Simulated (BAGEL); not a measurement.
# A workflow on C6H6 (benzene)

Aim: the energy (HF/def2-SV(P)), then the energy (NEVPT2(2,2)/def2-SV(P)), then the energy (CASPT2(2,2)/def2-SV(P)) of C6H6 (benzene). 

Program for the calculation: BAGEL 1.2.2.

## (1) The system as given

C6H6 has 12 atoms, charge 0, and is taken as a singlet. As SMILES, `c1ccccc1`. The C6–H12 distance was set to 2.494 Å, away from the relaxed value. At this shape a bond of the SMILES string is far longer than usual.

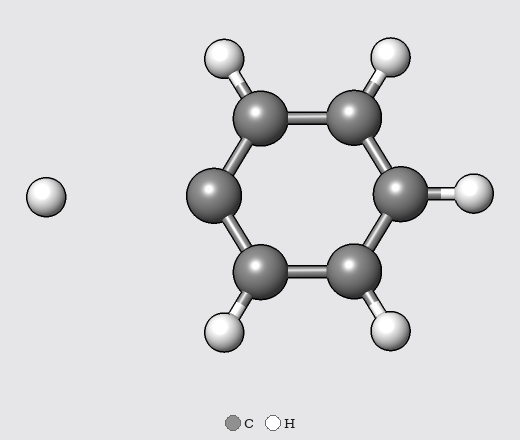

The structure, seen from a chosen angle (carbon grey, hydrogen white).

## (2) A single-point energy at HF/def2-SV(P) (density fitting with svp-jkfit) (run 1)

hf.json reads:

```json
{ "bagel": [

{
  "title": "molecule",
  "basis": "def2-sv_p_.json",
  "df_basis": "svp-jkfit",
  "angstrom": "false",
  "geometry": [
    { "atom": "C", "xyz": [     0.74435745,    -1.59290117,     1.97297990 ] },
    { "atom": "C", "xyz": [     3.09561139,    -1.32282152,     3.10133537 ] },
    { "atom": "C", "xyz": [     4.73982429,     0.54460584,     2.27439122 ] },
    { "atom": "C", "xyz": [     4.03274547,     2.14191575,     0.31909159 ] },
    { "atom": "C", "xyz": [     1.68149153,     1.87181719,    -0.80928277 ] },
    { "atom": "C", "xyz": [     0.03727863,     0.00440873,     0.01768028 ] },
    { "atom": "H", "xyz": [    -0.54041065,    -3.05207210,     2.61924734 ] },
    { "atom": "H", "xyz": [     3.64799723,    -2.57100452,     4.62921673 ] },
    { "atom": "H", "xyz": [     6.57707272,     0.75574494,     3.15611853 ] },
    { "atom": "H", "xyz": [     5.31747578,     3.60112446,    -0.32713805 ] },
    { "atom": "H", "xyz": [     1.12904900,     3.12003799,    -2.33708855 ] },
    { "atom": "H", "xyz": [    -4.18857796,    -0.48125655,    -2.00995050 ] }
  ]
},

{ "title": "hf" },

{ "title": "print", "file": "orbitals.molden", "orbitals": "true" }

]}
```

The basis set def2-SV(P) is read from a file made from the Basis Set Exchange's data (not shown).

On the command line:

```sh
$ BAGEL_NUM_THREADS=1 BAGEL hf.json > hf.out
```

Log:

```text
* using 1 threads per process

  ===============================================================
  ===============================================================

  *** Geometry ***

  { "atom" : "C", "xyz" : [      0.744357,     -1.592901,      1.972980 ] },
  { "atom" : "C", "xyz" : [      3.095611,     -1.322822,      3.101335 ] },
  { "atom" : "C", "xyz" : [      4.739824,      0.544606,      2.274391 ] },
  { "atom" : "C", "xyz" : [      4.032745,      2.141916,      0.319092 ] },
  { "atom" : "C", "xyz" : [      1.681492,      1.871817,     -0.809283 ] },
  { "atom" : "C", "xyz" : [      0.037279,      0.004409,      0.017680 ] },
  { "atom" : "H", "xyz" : [     -0.540411,     -3.052072,      2.619247 ] },
  { "atom" : "H", "xyz" : [      3.647997,     -2.571005,      4.629217 ] },
  { "atom" : "H", "xyz" : [      6.577073,      0.755745,      3.156119 ] },
  { "atom" : "H", "xyz" : [      5.317476,      3.601124,     -0.327138 ] },
  { "atom" : "H", "xyz" : [      1.129049,      3.120038,     -2.337089 ] },
  { "atom" : "H", "xyz" : [     -4.188578,     -0.481257,     -2.009950 ] },

  Number of auxiliary basis functions:      558

  Since a DF basis is specified, we compute 2- and 3-index integrals:
    o Being stored without compression. Storage requirement is 0.041 GB

  Number of basis functions:       96
  Number of electrons      :       42

    * METHOD: MOLECULE                             0.34

  *** RHF ***

  === Nuclear Repulsion ===
   200.7038745874

      * DIIS with orbital gradients will be used.

  === RHF iteration (def2-sv_p_.json) ===
      0       -230.04510154          0.01517191           0.09
      1       -230.20313671          0.01073328           0.09
      2       -230.27972834          0.00260981           0.09
      3       -230.28523122          0.00139105           0.09
      4       -230.28671450          0.00027101           0.09
      5       -230.28686692          0.00010241           0.09
      6       -230.28689431          0.00004264           0.09
      7       -230.28690002          0.00002282           0.09
      8       -230.28690128          0.00001118           0.09
      9       -230.28690165          0.00000308           0.09
     10       -230.28690166          0.00000166           0.09
     11       -230.28690166          0.00000085           0.09
     12       -230.28690166          0.00000021           0.09
     13       -230.28690166          0.00000008           0.09
     14       -230.28690166          0.00000004           0.09
     15       -230.28690166          0.00000002           0.09
     16       -230.28690166          0.00000001           0.09
    * SCF iteration converged.

    * Permanent dipole moment:
           (   -0.934317,    -0.107372,    -0.448370) a.u.

    * METHOD: HF                                   1.68

    * METHOD: PRINT                                0.02

  ===============================================================
```

Run time: 2.2 s. Hardware: 1 thread of Arm Neoverse V1, shared host; peak memory 0.16 GiB.

## (3) The energy at NEVPT2(2,2)/def2-SV(P) (density fitting with svp-jkfit) (run 2)

job.json reads:

```json
{ "bagel": [

{
  "title": "molecule",
  "basis": "def2-sv_p_.json",
  "df_basis": "svp-jkfit",
  "angstrom": "false",
  "geometry": [
    { "atom": "C", "xyz": [     0.74435745,    -1.59290117,     1.97297990 ] },
    { "atom": "C", "xyz": [     3.09561139,    -1.32282152,     3.10133537 ] },
    { "atom": "C", "xyz": [     4.73982429,     0.54460584,     2.27439122 ] },
    { "atom": "C", "xyz": [     4.03274547,     2.14191575,     0.31909159 ] },
    { "atom": "C", "xyz": [     1.68149153,     1.87181719,    -0.80928277 ] },
    { "atom": "C", "xyz": [     0.03727863,     0.00440873,     0.01768028 ] },
    { "atom": "H", "xyz": [    -0.54041065,    -3.05207210,     2.61924734 ] },
    { "atom": "H", "xyz": [     3.64799723,    -2.57100452,     4.62921673 ] },
    { "atom": "H", "xyz": [     6.57707272,     0.75574494,     3.15611853 ] },
    { "atom": "H", "xyz": [     5.31747578,     3.60112446,    -0.32713805 ] },
    { "atom": "H", "xyz": [     1.12904900,     3.12003799,    -2.33708855 ] },
    { "atom": "H", "xyz": [    -4.18857796,    -0.48125655,    -2.00995050 ] }
  ]
},

{ "title": "hf" },

{ "title": "nevpt2", "nstate": 1, "nact": 2, "nclosed": 20, "active": [21, 22], "maxiter": 200, "natocc": "true", "ncore": 6 },

{ "title": "print", "file": "orbitals.molden", "orbitals": "true" }

]}
```

The basis set def2-SV(P) is read from a file made from the Basis Set Exchange's data (not shown).

On the command line:

```sh
$ BAGEL_NUM_THREADS=1 BAGEL job.json > job.out
```

Log:

```text
* using 1 threads per process

  ===============================================================
  ===============================================================

  *** Geometry ***

  { "atom" : "C", "xyz" : [      0.744357,     -1.592901,      1.972980 ] },
  { "atom" : "C", "xyz" : [      3.095611,     -1.322822,      3.101335 ] },
  { "atom" : "C", "xyz" : [      4.739824,      0.544606,      2.274391 ] },
  { "atom" : "C", "xyz" : [      4.032745,      2.141916,      0.319092 ] },
  { "atom" : "C", "xyz" : [      1.681492,      1.871817,     -0.809283 ] },
  { "atom" : "C", "xyz" : [      0.037279,      0.004409,      0.017680 ] },
  { "atom" : "H", "xyz" : [     -0.540411,     -3.052072,      2.619247 ] },
  { "atom" : "H", "xyz" : [      3.647997,     -2.571005,      4.629217 ] },
  { "atom" : "H", "xyz" : [      6.577073,      0.755745,      3.156119 ] },
  { "atom" : "H", "xyz" : [      5.317476,      3.601124,     -0.327138 ] },
  { "atom" : "H", "xyz" : [      1.129049,      3.120038,     -2.337089 ] },
  { "atom" : "H", "xyz" : [     -4.188578,     -0.481257,     -2.009950 ] },

  Number of auxiliary basis functions:      558

  Since a DF basis is specified, we compute 2- and 3-index integrals:
    o Being stored without compression. Storage requirement is 0.041 GB

  Number of basis functions:       96
  Number of electrons      :       42

    * METHOD: MOLECULE                             0.34

  *** RHF ***

  === Nuclear Repulsion ===
   200.7038745874

      * DIIS with orbital gradients will be used.

  === RHF iteration (def2-sv_p_.json) ===
      0       -230.04510154          0.01517191           0.09
      1       -230.20313671          0.01073328           0.09
      2       -230.27972834          0.00260981           0.09
      3       -230.28523122          0.00139105           0.09
      4       -230.28671450          0.00027101           0.09
      5       -230.28686692          0.00010241           0.09
      6       -230.28689431          0.00004264           0.09
      7       -230.28690002          0.00002282           0.09
      8       -230.28690128          0.00001118           0.09
      9       -230.28690165          0.00000308           0.09
     10       -230.28690166          0.00000166           0.09
     11       -230.28690166          0.00000085           0.09
     12       -230.28690166          0.00000021           0.09
     13       -230.28690166          0.00000008           0.09
     14       -230.28690166          0.00000004           0.09
     15       -230.28690166          0.00000002           0.09
     16       -230.28690166          0.00000001           0.09
    * SCF iteration converged.

    * Permanent dipole moment:
           (   -0.934317,    -0.107372,    -0.448370) a.u.

    * METHOD: HF                                   1.68

    * freezing 6 orbitals
  ---------------------------
      CASSCF calculation
  ---------------------------

    ==== Active orbitals : =====
         Orbital 21
         Orbital 22
    ============================

    * nstate   :      1
    * nclosed  :     20
    * nact     :      2
    * nvirt    :     74
  === CASSCF iteration (def2-sv_p_.json) ===

    * Using the second-order algorithm

      0  0      -230.35303613     5.32e-03      0.03

      1  0      -230.37904612     8.91e-04      0.48

      2  0      -230.37956417     2.24e-04      0.47

      3  0      -230.37958629     5.26e-05      0.47

      4  0      -230.37958745     1.23e-05      0.50

      5  0      -230.37958752     2.88e-06      0.50

      6  0      -230.37958752     6.75e-07      0.49

      7  0      -230.37958752     1.58e-07      0.44

      8  0      -230.37958752     3.70e-08      0.42

      9  0      -230.37958752     8.64e-09      0.39

    * Second-order optimization converged. *

     guess   0:   closed 1.                   open ..

  === FCI iteration ===

      0  0      -230.27473865     9.46e-02      0.00
      1  0      -230.37876514     9.10e-03      0.00
      2  0 *    -230.37958752     3.20e-16      0.00

     * ci vector, state   0, <S^2> = 0.0000
       2.     0.8745746329
       .2    -0.4848909274

  === DF-NEVPT2 calculation ===

    * 3-index integral transformation done
    * assembly done

      NEVPT2 correlation energy:   -0.7184717444      0.33

          (+0)     -0.6662474632
          (+0)'    -0.0089118382
          (+1)     -0.0128880471
          (+1)'    -0.0000000000
          (+2)     -0.0001367540
          (-1)     -0.0297178833
          (-1)'     0.0000000000
          (-2)     -0.0005697586

      NEVPT2 total energy:       -231.0980592653

    * METHOD: NEVPT2                               4.89

    * METHOD: PRINT                                0.02

  ===============================================================
```

It took 7.2 s on 1 thread of Arm Neoverse V1, shared host; peak memory 0.16 GiB.

## (4) The energy at CASPT2(2,2)/def2-SV(P) (density fitting with svp-jkfit) (run 3)

input.json reads:

```json
{ "bagel" : [

{
  "title" : "molecule",
  "basis" : "def2-sv_p_.json",
  "df_basis" : "svp-jkfit",
  "geometry" : [
    { "atom" : "C", "xyz" : [     0.74435745,    -1.59290117,     1.97297990 ] },
    { "atom" : "C", "xyz" : [     3.09561139,    -1.32282152,     3.10133537 ] },
    { "atom" : "C", "xyz" : [     4.73982429,     0.54460584,     2.27439122 ] },
    { "atom" : "C", "xyz" : [     4.03274547,     2.14191575,     0.31909159 ] },
    { "atom" : "C", "xyz" : [     1.68149153,     1.87181719,    -0.80928277 ] },
    { "atom" : "C", "xyz" : [     0.03727863,     0.00440873,     0.01768028 ] },
    { "atom" : "H", "xyz" : [    -0.54041065,    -3.05207210,     2.61924734 ] },
    { "atom" : "H", "xyz" : [     3.64799723,    -2.57100452,     4.62921673 ] },
    { "atom" : "H", "xyz" : [     6.57707272,     0.75574494,     3.15611853 ] },
    { "atom" : "H", "xyz" : [     5.31747578,     3.60112446,    -0.32713805 ] },
    { "atom" : "H", "xyz" : [     1.12904900,     3.12003799,    -2.33708855 ] },
    { "atom" : "H", "xyz" : [    -4.18857796,    -0.48125655,    -2.00995050 ] }
  ]
},

{
  "title" : "hf"
},

{
  "title" : "casscf",
  "nstate" : 1,
  "nact" : 2,
  "nclosed" : 20,
  "active" : [21, 22],
  "maxiter" : 200,
  "natocc" : true
},

{
  "title" : "print",
  "file" : "orbitals.molden",
  "orbitals" : true
},

{
  "title" : "smith",
  "method" : "caspt2",
  "ms" : true,
  "xms" : true,
  "sssr" : true,
  "shift" : 0.2,
  "shift_imag" : true,
  "ncore" : 6
}

]}
```

The basis set def2-SV(P) is read from a file made from the Basis Set Exchange's data (not shown).

On the command line:

```sh
$ BAGEL_NUM_THREADS=1 BAGEL input.json > input.out
```

Log:

```text
* using 1 threads per process

  ===============================================================
  ===============================================================

  *** Geometry ***

  { "atom" : "C", "xyz" : [      0.744357,     -1.592901,      1.972980 ] },
  { "atom" : "C", "xyz" : [      3.095611,     -1.322822,      3.101335 ] },
  { "atom" : "C", "xyz" : [      4.739824,      0.544606,      2.274391 ] },
  { "atom" : "C", "xyz" : [      4.032745,      2.141916,      0.319092 ] },
  { "atom" : "C", "xyz" : [      1.681492,      1.871817,     -0.809283 ] },
  { "atom" : "C", "xyz" : [      0.037279,      0.004409,      0.017680 ] },
  { "atom" : "H", "xyz" : [     -0.540411,     -3.052072,      2.619247 ] },
  { "atom" : "H", "xyz" : [      3.647997,     -2.571005,      4.629217 ] },
  { "atom" : "H", "xyz" : [      6.577073,      0.755745,      3.156119 ] },
  { "atom" : "H", "xyz" : [      5.317476,      3.601124,     -0.327138 ] },
  { "atom" : "H", "xyz" : [      1.129049,      3.120038,     -2.337089 ] },
  { "atom" : "H", "xyz" : [     -4.188578,     -0.481257,     -2.009950 ] },

  Number of auxiliary basis functions:      558

  Since a DF basis is specified, we compute 2- and 3-index integrals:
    o Being stored without compression. Storage requirement is 0.041 GB

  Number of basis functions:       96
  Number of electrons      :       42

    * METHOD: MOLECULE                             0.34

  *** RHF ***

  === Nuclear Repulsion ===
   200.7038745874

      * DIIS with orbital gradients will be used.

  === RHF iteration (def2-sv_p_.json) ===
      0       -230.04510154          0.01517191           0.09
      1       -230.20313671          0.01073328           0.09
      2       -230.27972834          0.00260981           0.09
      3       -230.28523122          0.00139105           0.09
      4       -230.28671450          0.00027101           0.09
      5       -230.28686692          0.00010241           0.09
      6       -230.28689431          0.00004264           0.09
      7       -230.28690002          0.00002282           0.09
      8       -230.28690128          0.00001118           0.09
      9       -230.28690165          0.00000308           0.09
     10       -230.28690166          0.00000166           0.09
     11       -230.28690166          0.00000085           0.09
     12       -230.28690166          0.00000021           0.08
     13       -230.28690166          0.00000008           0.08
     14       -230.28690166          0.00000004           0.08
     15       -230.28690166          0.00000002           0.09
     16       -230.28690166          0.00000001           0.09
    * SCF iteration converged.

    * Permanent dipole moment:
           (   -0.934317,    -0.107372,    -0.448370) a.u.

    * METHOD: HF                                   1.67

  ---------------------------
      CASSCF calculation
  ---------------------------

    ==== Active orbitals : =====
         Orbital 21
         Orbital 22
    ============================

    * nstate   :      1
    * nclosed  :     20
    * nact     :      2
    * nvirt    :     74
  === CASSCF iteration (def2-sv_p_.json) ===

    * Using the second-order algorithm

      0  0      -230.35303613     5.32e-03      0.03

      1  0      -230.37904612     8.91e-04      0.48

      2  0      -230.37956417     2.24e-04      0.47

      3  0      -230.37958629     5.26e-05      0.49

      4  0      -230.37958745     1.23e-05      0.50

      5  0      -230.37958752     2.88e-06      0.51

      6  0      -230.37958752     6.75e-07      0.50

      7  0      -230.37958752     1.58e-07      0.44

      8  0      -230.37958752     3.70e-08      0.42

      9  0      -230.37958752     8.64e-09      0.40

    * Second-order optimization converged. *

     guess   0:   closed 1.                   open ..

  === FCI iteration ===

      0  0      -230.27473865     9.46e-02      0.00
      1  0      -230.37876514     9.10e-03      0.00
      2  0 *    -230.37958752     3.20e-16      0.00

     * ci vector, state   0, <S^2> = 0.0000
       2.     0.8745746329
       .2    -0.4848909274

    * METHOD: CASSCF                               4.42

    * METHOD: PRINT                                0.02

  === SMITH program ===

    * freezing 6 orbitals

    * Approximate memory requirement for SMITH calulation per MPI process:
      o Storage requirement for T-amplitude, lambda, and residual is 0.04 GB
      o Storage requirement for MO integrals is 0.01 GB
    * Calculating and saving rdm4f

    * Zeroth order energy : state  0       -0.4559682612

    * CASPT2 iteration is performed using orthogonal basis

      -------------------------------------------  CASPT2 iteration  ---------------------------------------------------
       #      aibj      arbs      arbi      airj      risj      airs      arst      rist         Etot      error   time
      ------------------------------------------------------------------------------------------------------------------

       0  -0.66213  -0.00077  -0.03252  -0.01461  -0.00023  -0.00933  -0.00000  -0.00000   -0.7195928  0.0004804   0.17
       1  -0.66216  -0.00078  -0.03256  -0.01465  -0.00024  -0.00943  -0.00000  -0.00000   -0.7198081  0.0000518   0.15
       2  -0.66216  -0.00078  -0.03256  -0.01465  -0.00024  -0.00943  -0.00000  -0.00000   -0.7198109  0.0000064   0.15
       3  -0.66216  -0.00078  -0.03256  -0.01465  -0.00024  -0.00943  -0.00000  -0.00000   -0.7198109  0.0000009   0.18

      ------------------------------------------------------------------------------------------------------------------

    * CASPT2 energy : state  0     -231.1047443679
        w/o shift correction       -231.0993984564
        reference weight              0.7838273414

    * METHOD: SMITH                                1.05

  ===============================================================
```

Run time: 7.8 s. Hardware: 1 thread of Arm Neoverse V1, shared host; peak memory 0.29 GiB.

## (5) Results

| quantity | value |
| --- | --- |
| run 1, HF/def2-SV(P): total energy | -230.28690 Eh |
| run 1, HF/def2-SV(P): dipole moment | 2.65 D |
| run 1, HF/def2-SV(P): HOMO energy | -9.07 eV |
| run 1, HF/def2-SV(P): LUMO energy | -0.06 eV |
| run 1, HF/def2-SV(P): HOMO–LUMO gap | 9.01 eV |
| run 2, NEVPT2(2,2)/def2-SV(P): total energy | -231.09806 Eh |
| run 3, CASPT2(2,2)/def2-SV(P): total energy | -231.10474 Eh |

One bond (run 1, HF/def2-SV(P)) is far stretched, which a spin-restricted single reference describes badly; a broken-symmetry solution may lie lower.
